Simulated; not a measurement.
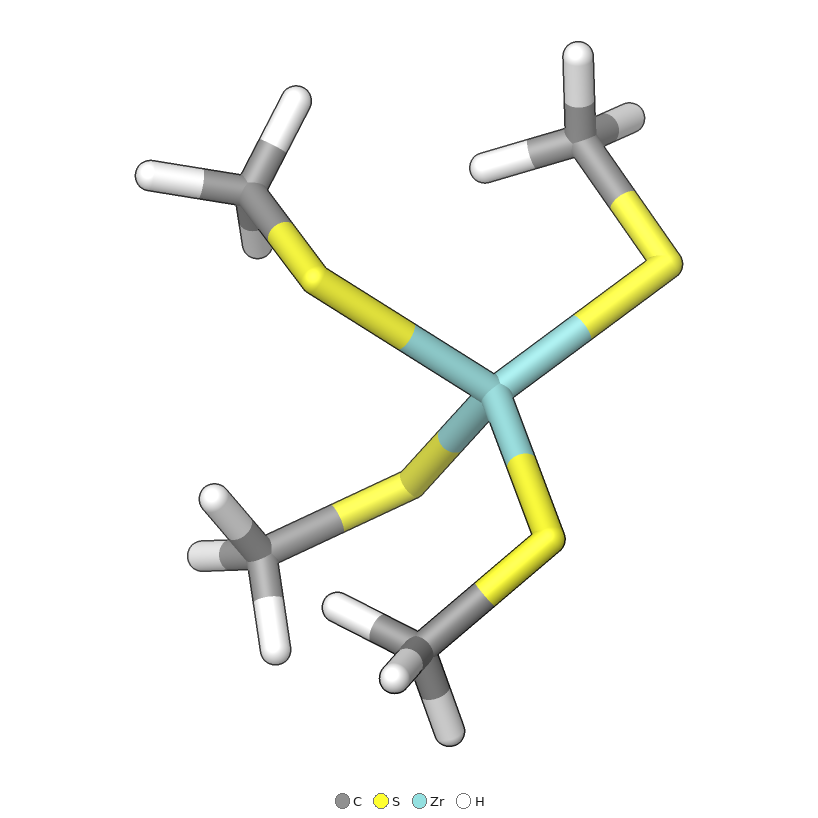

The structure as it stands in the input.

Input:

```yaml
crystal:
  periodic: [false, false, false]
  atoms:
    - {symbol: C, position_ang: [-0.069089, 2.520930, -0.262548]}
    - {symbol: S, position_ang: [-1.393264, 1.321365, 0.093568]}
    - {symbol: Zr, position_ang: [-0.276764, -0.653545, 0.960538]}
    - {symbol: S, position_ang: [1.542069, -0.983112, -0.616270]}
    - {symbol: C, position_ang: [0.798137, -0.842043, -2.273171]}
    - {symbol: S, position_ang: [0.827988, -0.374928, 3.086974]}
    - {symbol: C, position_ang: [1.551797, 1.283201, 2.870391]}
    - {symbol: S, position_ang: [-1.987663, -2.354471, 0.962893]}
    - {symbol: C, position_ang: [-2.162239, -2.614968, -0.832053]}
    - {symbol: H, position_ang: [-0.430807, 3.185929, -1.046539]}
    - {symbol: H, position_ang: [0.149068, 3.112911, 0.625470]}
    - {symbol: H, position_ang: [0.837117, 2.022004, -0.606959]}
    - {symbol: H, position_ang: [1.585255, -0.533280, -2.960828]}
    - {symbol: H, position_ang: [-0.000758, -0.100208, -2.288707]}
    - {symbol: H, position_ang: [0.412048, -1.808535, -2.594995]}
    - {symbol: H, position_ang: [2.536934, 1.276995, 3.335500]}
    - {symbol: H, position_ang: [1.675482, 1.544529, 1.818305]}
    - {symbol: H, position_ang: [0.920963, 2.023735, 3.359380]}
    - {symbol: H, position_ang: [-1.765957, -1.780034, -1.412772]}
    - {symbol: H, position_ang: [-1.649474, -3.531868, -1.118003]}
    - {symbol: H, position_ang: [-3.225241, -2.704205, -1.053074]}
basis:
  gaussian: {orbitals: def2-SVP}
hamiltonian: {xc: {name: r2SCAN}}
md: {timestep: 0.5 fs, n_steps: 30, ensemble: nvt_langevin, temperature: 700, initial_velocities: maxwell_boltzmann, friction: 0.01, seed: 128}
```

Command:

```sh
dft run in.yaml --threads 4 --pin off --events-out ev --progress --plain --max-ram 66560MiB --backend cuda --devices 0, --max-vram 37GiB
```

Output (its end):

```
mean field -48948.25121409 eV, -1798.8150538014 hartree, gradient 2.0e-5 eV, S^2 0.000000; 1 other end points of the search recorded, 0 dependent functions left out
the calculation of the forces begins
reference -48948.25124249 eV, -1798.8150548453 hartree; 56, 56 occupied and 163, 163 virtual orbitals, 2426 factors
md step    30: t =    15.00 fs  T =   383.8 K  F+E_penalty+E_count = -48948.25121409 eV  E_kin = 1.041762 eV  (36 SCF iters)
Total energy: -48948.25124249 eV, -1798.8150548453 hartree
Atom 0 at    -0.080496     2.511883    -0.273200 Å, force     1.137313     0.365192    -0.508180 eV/Å
Atom 1 at    -1.387792     1.390139     0.169063 Å, force    -0.917690    -1.300712    -0.045874 eV/Å
Atom 2 at    -0.255826    -0.656150     0.960690 Å, force    -0.987115    -0.498370    -0.250595 eV/Å
Atom 3 at     1.529373    -1.103634    -0.654316 Å, force    -0.251835     0.392350    -0.528846 eV/Å
Atom 4 at     0.755082    -0.802318    -2.336917 Å, force     0.390285    -0.106462    -1.303657 eV/Å
Atom 5 at     0.897838    -0.389719     3.065908 Å, force    -0.043785     0.358353     0.296662 eV/Å
Atom 6 at     1.482136     1.341243     2.805885 Å, force    -1.046617     1.991910    -0.383843 eV/Å
Atom 7 at    -2.100787    -2.384172     0.996676 Å, force     0.511201     0.623740    -0.259653 eV/Å
Atom 8 at    -2.109116    -2.662984    -0.837455 Å, force    -0.839770     0.173842    -0.281469 eV/Å
Atom 9 at    -0.340498     3.155037    -1.158244 Å, force    -0.033417    -0.269006     0.845605 eV/Å
Atom 10 at     0.067497     3.054363     0.666286 Å, force     0.366195     0.771995    -0.374674 eV/Å
Atom 11 at     0.869855     1.983794    -0.531185 Å, force    -0.381648     0.211769     0.089883 eV/Å
Atom 12 at     1.442041    -0.104790    -2.997803 Å, force    -0.760659    -1.726958     1.169149 eV/Å
Atom 13 at    -0.172302    -0.166020    -2.281827 Å, force     0.302108    -0.878274     0.184110 eV/Å
Atom 14 at     0.575301    -1.879179    -2.803745 Å, force     0.256444     2.396650     0.598574 eV/Å
Atom 15 at     2.550483     1.362078     3.068025 Å, force    -0.039532     0.047435     0.015815 eV/Å
Atom 16 at     1.407898     1.606390     1.678814 Å, force     0.140344    -0.164494     1.651903 eV/Å
Atom 17 at     0.914472     2.211349     3.447635 Å, force     1.096287    -2.304943    -1.447234 eV/Å
Atom 18 at    -1.794956    -1.705333    -1.340285 Å, force     0.460716    -1.090998     0.010108 eV/Å
Atom 19 at    -1.590809    -3.630005    -1.027555 Å, force     0.381667     0.874761    -0.305716 eV/Å
Atom 20 at    -3.133652    -2.817501    -1.271722 Å, force     0.259508     0.132222     0.827933 eV/Å
Dipole moment:     0.240774     0.470071    -0.577293 e Å
```

Self-consistency was reached.

The run behind this (21 atoms in its input) took 91 s of wall time on one NVIDIA H100 GPU, with 4 threads of AMD EPYC 7R13. The host and GPU were shared, so the time is rough. The program was a development build.
